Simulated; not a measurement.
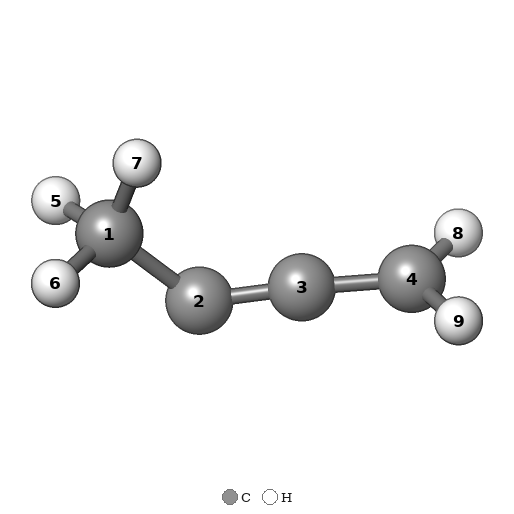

Numbered structure. The species has charge −1 and is a spin singlet. The computed structure is the end point of a PBE0-D4/def2-TZVPD optimisation. No frequency run is at hand to confirm it as a minimum.

Q: Describe the coordination of atom 4.

A: C4 has 3 neighbours (C3 at 1.35, H8 at 1.09, H9 at 1.09 Å); the arrangement is trigonal planar.

Q: How are the neighbours of atom 3 arranged?

A: C3 has 2 neighbours (C2 at 1.27, C4 at 1.35 Å); the arrangement is linear.

Q: Describe the coordination of atom 1.

A: C1 has 4 neighbours (C2 at 1.49, H5 at 1.10, H6 at 1.10, H7 at 1.11 Å); the arrangement is tetrahedral.

Q: What is the geometry at C2?

A: C2 has 2 neighbours (C1 at 1.49, C3 at 1.27 Å); the arrangement is bent.

The PBE0-D4/def2-TZVPD run behind this (9 atoms in its input) took 24 s (wall time) on 2 threads of AMD EPYC 9B45. The host was shared, and the program was a development build.
